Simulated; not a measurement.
# Electrostatic potential of six layers of 1T-MgBr₂

Six layers of 1T-MgBr₂ between vacuum on both sides (PBE-D3(BJ), 12 × 12 k-points in the plane). The curve is the electrostatic potential energy of an electron, averaged over planes parallel to the surface; zero is the valence edge.

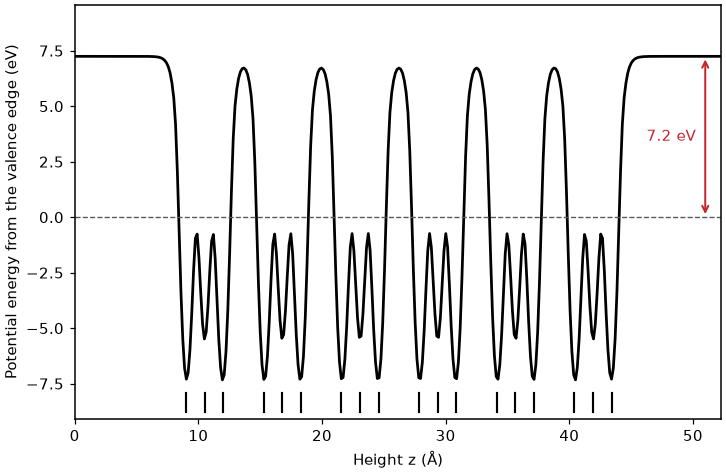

Away from the layers the potential is flat, and its height above the valence edge is the ionisation energy: 7.2 eV on both faces. The ticks at the foot mark the 18 atomic layers, 34.5 Å from the first to the last. Near the atoms the curve depends on how their cores are smoothed; only its flat parts count here. PBE puts the valence edge too high as a rule, so measured ionisation energies tend to be larger.

Unless a measurement is named, the values are calculated.

Cost of the run (SCF, bands and DOS, PBE-D3(BJ), MgBr2, 18 atoms, k-mesh 12×12×1, cutoff 420 eV): 1.8 min of wall time on 4 threads of Arm Neoverse V1, shared host.
